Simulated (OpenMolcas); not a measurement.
# A workflow on BNH3OF (SMILES NB(O)F), part 2 of 3

OpenMolcas 26.06. The steps go on from the part before.

### 5 The energy along one coordinate at SC-NEVPT2(2,2)/ANO-RCC-VDZP (DKH2, RICD fitting, pt2 variant SC-NEVPT2) (run 4)

step4.input

```
>>> EXPORT MOLCAS_PRINT=2
>>> COPY $CurrDir/step2.RasOrb $Project.RasOrb
>>> ForEach K in (1, 2, 3, 4, 5, 6, 7, 8, 9)

&gateway
 coord=$CurrDir/point$K.xyz
 basis=ANO-RCC-VDZP
 group=NoSym
 ricd

&seward

&rasscf
 fileorb=$Project.RasOrb
 spin=1
 nactel=2 0 0
 inactive=15
 ras2=2
 orblisting=Nothing

&caspt2
 sc-nevpt2
 frozen=4
>>> EndDo
```

Command:

```sh
$ export MOLCAS_MEM=1860
$ pymolcas step4.input > step4.log
```

The log of the run:

```text
--- Start Module: gateway ---

                                              &GATEWAY

                       available to each process: 1.9 GB of memory, 1 thread

++    Symmetry information:
      ---------------------

                    Character Table for C1

                             E
                    a        1  x, y, xy, Rz, z, xz, Ry, yz, Rx, I
--

++    Basis set information:
      ----------------------

      Basis set label: N.ANO-RCC...3S2P1D.

      Electronic valence basis set:
      ------------------
      Associated Effective Charge   7.000000 au
      Associated Actual Charge      7.000000 au
      Nuclear Model: Point charge

      Shell  nPrim  nBasis  Cartesian Spherical Contaminant
         s      14       3        X
         p       9       2        X
         d       4       1                 X

      Basis set label: B.ANO-RCC...3S2P1D.

      Electronic valence basis set:
      ------------------
      Associated Effective Charge   5.000000 au
      Associated Actual Charge      5.000000 au
      Nuclear Model: Point charge

      Shell  nPrim  nBasis  Cartesian Spherical Contaminant
         s      14       3        X
         p       9       2        X
         d       5       1                 X

      Basis set label: O.ANO-RCC...3S2P1D.

      Electronic valence basis set:
      ------------------
      Associated Effective Charge   8.000000 au
      Associated Actual Charge      8.000000 au
      Nuclear Model: Point charge

      Shell  nPrim  nBasis  Cartesian Spherical Contaminant
         s      14       3        X
         p       9       2        X
         d       4       1                 X

      Basis set label: F.ANO-RCC...3S2P1D.

      Electronic valence basis set:
      ------------------
      Associated Effective Charge   9.000000 au
      Associated Actual Charge      9.000000 au
      Nuclear Model: Point charge

      Shell  nPrim  nBasis  Cartesian Spherical Contaminant
         s      14       3        X
         p       9       2        X
         d       4       1                 X

      Basis set label: H.ANO-RCC...2S1P.

      Electronic valence basis set:
      ------------------
      Associated Effective Charge   1.000000 au
      Associated Actual Charge      1.000000 au
      Nuclear Model: Point charge

      Shell  nPrim  nBasis  Cartesian Spherical Contaminant
         s       8       2        X
         p       4       1        X
--

++    Molecular structure info:
      -------------------------

                    ************************************************
                    **** Cartesian Coordinates / bohr, angstrom ****
                    ************************************************

     Center  Label                x              y              z                     x              y              z
        1      N1              -1.153398       1.485517      -0.159973             -0.610352       0.786102      -0.084654
        2      B2              -0.074176      -0.893837      -0.645066             -0.039252      -0.472998      -0.341354
        3      O3               1.942162      -1.911643       0.594217              1.027748      -1.011598       0.314446
        4      F4              -1.083478      -2.315856      -2.473376             -0.573352      -1.225498      -1.308854
        5      H5              -2.495194       2.044117      -1.057680             -1.320400       1.081700      -0.559700
        6      H6              -0.545473       2.696643       1.163969             -0.288652       1.427002       0.615946
        7      H7               2.634558      -0.862656       1.895671              1.394148      -0.456498       1.003146

                    ***************************************
                    *    InterNuclear Distances / bohr    *
                    ***************************************

               1 N1            2 B2            3 O3            4 F4            5 H5            6 H6
    1 N1       0.000000
    2 B2       2.657322        0.000000
    3 O3       4.657467        2.576309        0.000000
    4 F4       4.450523        2.526568        4.327587        0.000000
    5 H5       1.708311        3.829250        6.169841        4.796509        0.000000
    6 H6       1.894524        4.047996        5.267756        6.216500        3.027033        0.000000
    7 H7       4.907973        3.713967        1.809301        5.918121        6.594389        4.828726

               7 H7
    7 H7       0.000000

                    *******************************************
                    *    InterNuclear Distances / angstrom    *
                    *******************************************

               1 N1            2 B2            3 O3            4 F4            5 H5            6 H6
    1 N1       0.000000
    2 B2       1.406194        0.000000
    3 O3       2.464625        1.363324        0.000000
    4 F4       2.355116        1.337002        2.290061        0.000000
    5 H5       0.903999        2.026352        3.264939        2.538203        0.000000
    6 H6       1.002539        2.142107        2.787576        3.289630        1.601837        0.000000
    7 H7       2.597188        1.965347        0.957441        3.131735        3.489600        2.555252

               7 H7
    7 H7       0.000000

[... 90 lines left out ...]
      Nuclear repulsion energy =  115.20153278
[... 90 lines left out ...]
      energy=    -255.631704
[... 15 lines left out ...]
      RASSCF energy for state  1                   -255.63170424
[... 90 lines left out ...]
      Natural orbitals for root   1 are written to the RASORB.1 file
[... 92 lines left out ...]
  FINAL PC-NEVPT2 RESULT:
[... 15 lines left out ...]
      Reference energy:        -255.6317042385
[... 319 lines left out ...]
                                         RASSCF iterations: Energy and convergence statistics
[... 22 lines left out ...]
      conf/sym  11     Coeff  Weight
[... 24 lines left out ...]
      Final state energy(ies):
[... 81 lines left out ...]
      Spin density orbitals for root   1 are written to the SPDORB.1 file
[... 93 lines left out ...]
      Reference energy:        -255.6435589262
[... 16 lines left out ...]
      Total energy:            -256.2680025697
[... 325 lines left out ...]
      Convergence after 11 iterations
[... 16 lines left out ...]
      Natural orbitals and occupation numbers for root  1
[... 23 lines left out ...]
::    RASSCF root number  1 Total energy:   -255.63736014
[... 90 lines left out ...]
 ###    WARNING: User changed nr of frozen orbitals.                         ###
[... 84 lines left out ...]
      Total energy:            -256.2620575533
[... 15 lines left out ...]
      Reference weight:           0.85399
[... 331 lines left out ...]
      Note: transformation to natural orbitals
[... 12 lines left out ...]
      *                                                    Final results                                                     *
[... 20 lines left out ...]
      Von Neumann Entropy (Root   1) =  0.13738
[... 135 lines left out ...]
      Imaginary shift                            0.00
[... 40 lines left out ...]
      Reference weight:           0.85280
[... 27 lines left out ...]
::    SC-NEVPT2 Root  1     Total energy:   -256.23652437
[... 320 lines left out ...]
      printout of CI-coefficients larger than  0.05 for root  1
[... 12 lines left out ...]
++    Final optimization conditions:
[... 46 lines left out ...]
      Dipole Moment (debye):
[... 124 lines left out ...]
 Compute H0 matrices for state    1
[... 29 lines left out ...]
  FINAL SC-NEVPT2 RESULT:
[... 247 lines left out ...]
      Nuclear repulsion energy =  112.31893090
[... 90 lines left out ...]
      energy=    -255.523431
[... 15 lines left out ...]
      RASSCF energy for state  1                   -255.52343147
[... 90 lines left out ...]
      Natural orbitals for root   1 are written to the RASORB.1 file
[... 92 lines left out ...]
  FINAL PC-NEVPT2 RESULT:
[... 15 lines left out ...]
      Reference energy:        -255.5234314654
[... 314 lines left out ...]
                                         RASSCF iterations: Energy and convergence statistics
[... 22 lines left out ...]
      conf/sym  11     Coeff  Weight
[... 24 lines left out ...]
      Final state energy(ies):
[... 81 lines left out ...]
      Spin density orbitals for root   1 are written to the SPDORB.1 file
[... 93 lines left out ...]
      Reference energy:        -255.4844956125
[... 16 lines left out ...]
      Total energy:            -256.0976153871
[... 321 lines left out ...]
      Convergence after 10 iterations
[... 16 lines left out ...]
      Natural orbitals and occupation numbers for root  1
[... 23 lines left out ...]
::    RASSCF root number  1 Total energy:   -255.45912120
[... 90 lines left out ...]
 ###    WARNING: User changed nr of frozen orbitals.                         ###
[... 84 lines left out ...]
      Total energy:            -256.0666587653
[... 15 lines left out ...]
      Reference weight:           0.85619
[... 327 lines left out ...]
      Note: transformation to natural orbitals
[... 12 lines left out ...]
      *                                                    Final results                                                     *
[... 20 lines left out ...]
      Von Neumann Entropy (Root   1) =  0.97394
[... 26 lines left out ...]
      Charge (e):
                      =   -0.0000
      Dipole Moment (debye):
      Origin of the operator (angstrom)=    1.5714   -1.1795    0.7138
                   X=  9.2471E-01               Y=  2.8256E+00               Z=  2.6298E+00           Total=  3.9693E+00
      Quadrupole Moment (debye*angstrom):
      Origin of the operator (angstrom)=    1.5714   -1.1795    0.7138
                  XX= -2.3733E+01              XY=  1.5642E+00              XZ=  1.4937E+00              YY= -2.3291E+01
                  YZ=  2.0818E+00              ZZ= -2.1594E+01
      In traceless form (debye*angstrom)
                  XX= -1.2909E+00              XY=  2.3463E+00              XZ=  2.2405E+00              YY= -6.2778E-01
                  YZ=  3.1227E+00              ZZ=  1.9187E+00
--

      LoProp population analysis for root number:  1
      -----------------------------------------------

++    LoProp analysis:
      ----------------

++    Static properties:
      ------------------

      LoProp Charges per center

                   N1       B2       O3       F4       H5       H6       H7
      Nuclear      7.0000   5.0000   8.0000   9.0000   1.0000   1.0000   1.0000
      Electronic  -7.3341  -4.3319  -8.5671  -9.3694  -0.9966  -0.7540  -0.6469

      Total       -0.3341   0.6681  -0.5671  -0.3694   0.0034   0.2460   0.3531
--

      Natural Bond Order analysis for root number:  1

++    Natural Bond Order analysis
      ---------------------------
      Based on LoProp computed density
      -------------------------------------------------------------------------------------
      Atom A       Atom B       Bond Order
      -------------------------------------------------------------------------------------
      NBO located      1.001 non-bonded electrons on atom N1
      NBO located      0.989 non-bonded electrons on atom B2
      NBO located      0.998 non-bonded electrons on atom O3
      NBO located      0.999 non-bonded electrons on atom F4
      The remaining   13.893 electrons are to be considered as diffuse
--

--

      Average orbitals are written to the RASORB file
      Natural orbitals for root   1 are written to the RASORB.1 file
      Spin density orbitals for root   1 are written to the SPDORB.1 file

--- Stop Module: rasscf /rc=_RC_ALL_IS_WELL_ ---
--- Module rasscf spent 2 seconds ---

--- Start Module: caspt2 ---

                                              &CASPT2

                       available to each process: 1.9 GB of memory, 1 thread

 ###############################################################################
 ###    WARNING: User changed nr of frozen orbitals.                         ###
 ###############################################################################

++    Wave function specifications:
      -----------------------------

      Number of closed shell electrons          22
      Number of electrons in active shells       2
      Max number of holes in RAS1 space          0
      Max number of electrons in RAS3 space      0
      Number of inactive orbitals               11
      Number of active orbitals                  2
      Number of secondary orbitals              54
      Spin quantum number                      0.0
      State symmetry                             1
      Number of CSFs                             3
      Number of CASSCF root(s) available         1
      NEVPT2 state passed to geometry opt.       1
      A file JOBMIX will be created
      This is a CASSCF or RASSCF reference function
--

++    Orbital specifications:
      -----------------------

      Symmetry species                           1
                                                 a
      Frozen orbitals                            4
      Inactive orbitals                         11
      Active orbitals                            2
      Secondary orbitals                        54
      Deleted orbitals                           0
      Number of basis functions                 71
--

++    NEVPT2 specifications:
      ----------------------

      Type of calculation                        SS-NEVPT2
      Internal contraction for energies          partially and strongly contracted
                                                 (PC-NEVPT2 and SC-NEVPT2)
      Denominator threshold for SC-NEVPT2        1.00E-09
      Fock operator                              state-specific
      0th-order Hamiltonian                      DYALL
      IPEA shift                                 0.00
      Real shift                                 0.00
      Imaginary shift                            0.00
      The input orbitals will be transformed to quasi-canonical
--

--------------------------------------------------------------------------------
 Estimated memory requirements:
  POLY3 :                   250070
  RHS:                      463976
  SIGMA :                   446020
  PRPCTL:                        0
 Available workspace:    232487062

++ NEVPT2 computation for group   1

********************************************************************************
 Multi-State initialization phase begins for group   1
--------------------------------------------------------------------------------
********************************************************************************
 Compute H0 matrices for state    1
--------------------------------------------------------------------------------
--------------------------------------------------------------------------------
 H0 matrices have been computed.

********************************************************************************
  NEVPT2 EQUATION SOLUTION
--------------------------------------------------------------------------------

  Total nr of NEVPT2 parameters:
   Before reduction:      265346
   After  reduction:      257992

 Variance of |WF0>:       2.6298308631
-----------------------------------------------------------------------------------------------------------------------------

  FINAL PC-NEVPT2 RESULT:

      Reference energy:        -255.4488739000
      E2 (Non-variational):      -0.6045152074
      E2 (Variational):          -0.6045152074
      Total energy:            -256.0533891074
      Residual norm:              0.0000000000
      Reference weight:           0.85711

      Contributions to the PC-NEVPT2 correlation energy
      Active & Virtual Only:         -0.0001384431
      One Inactive Excited:          -0.0464565944
      Two Inactive Excited:          -0.5579201699

  FINAL SC-NEVPT2 RESULT:

      Reference energy:        -255.4488739000
      E2 (Non-variational):      -0.6044518002
      E2 (Variational):          -0.6044518002
      Total energy:            -256.0533257002
      Residual norm:              0.0000000000
      Reference weight:           0.85722

      Contributions to the SC-NEVPT2 correlation energy
      Active & Virtual only:         -0.0001384485
      One Inactive Excited:          -0.0463941113
      Two Inactive Excited:          -0.5579192405

   (Skip denominator check etc. with SC-NEVPT2 wavefunction)

   (Skipping property calculation,
    use PROP keyword to activate)
--

  Total SC-NEVPT2 energies:
::    SC-NEVPT2 Root  1     Total energy:   -256.05332570

  A NEW JOBIPH FILE NAMED 'JOBMIX' IS PREPARED.
********************************************************************************
--- Stop Module: caspt2 /rc=_RC_ALL_IS_WELL_ ---
--- Module caspt2 spent 1 second ---

>>> END FOREACH

.##################.
.# Happy landing! #.
.##################.

    Timing: Wall=66.85 User=60.95 System=5.73
```

Run time: 68 s. Hardware: 1 thread of Intel Xeon Platinum 8259CL at 2.50GHz (Skylake/Cascade Lake), shared host; peak memory 0.085 GiB.

The scan, from its lowest point:

```csv
H5–N1 (Å),energy (kJ/mol)
0.904,32.2
1.004,0.0
1.104,15.8
1.255,82.6
1.456,196.6
1.707,330.0
2.008,447.4
2.410,528.9
3.012,563.6
```

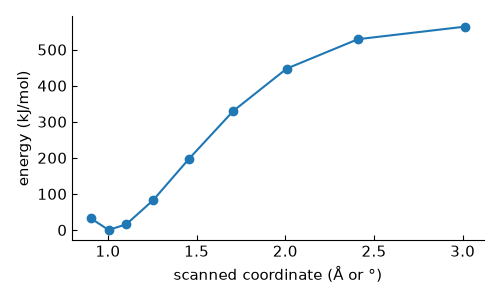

Energy along the scan.

(Continued in part 3 of 3.)
